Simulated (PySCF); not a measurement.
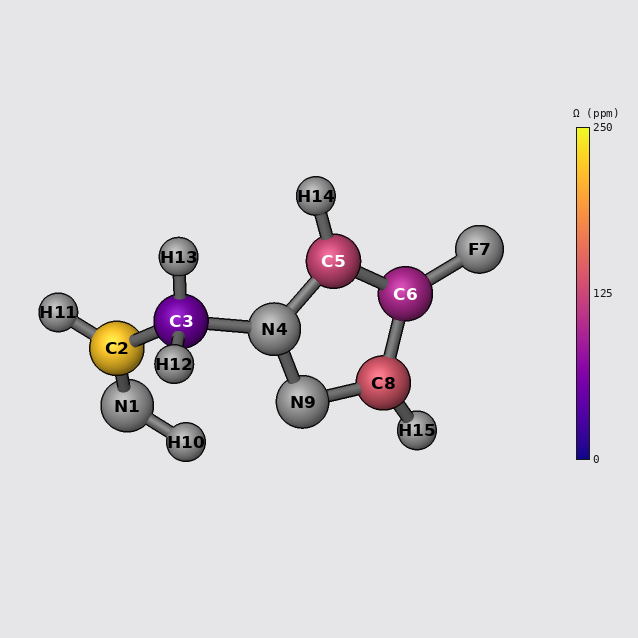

The C atoms are coloured by the span of their shielding tensor. Geometry: a frame of a GFN2-xTB molecular-dynamics simulation, not a minimum. Properties computed with GIAO PBE0/pcSseg-1 NMR shielding, non-relativistic, gas phase (PySCF 2.14.0). Principal shieldings σ11 ≤ σ22 ≤ σ33, span Ω = σ33 − σ11, skew κ = 3(σiso − σ22)/Ω.

Which C atom has the most anisotropic shielding?

Answer. C2, with a span of 221 ppm.

Give the shielding tensors of the C atoms.

```tsv
atom	σ11	σ22	σ33	σiso	Ω	κ
C2	−88.6	35.5	131.9	26.3	220.5	−0.13
C3	107.8	125.9	165.2	133.0	57.4	0.37
C5	2.9	52.0	129.3	61.4	126.3	0.22
C6	−19.4	27.4	79.5	29.2	98.9	0.05
C8	−8.7	44.0	131.7	55.6	140.4	0.25
```

Shieldings and span in ppm.

Timing: the PBE0/pcSseg-1 NMR shielding run behind this (15 atoms in its input) took 62 s of wall time on one thread (processor not recorded).
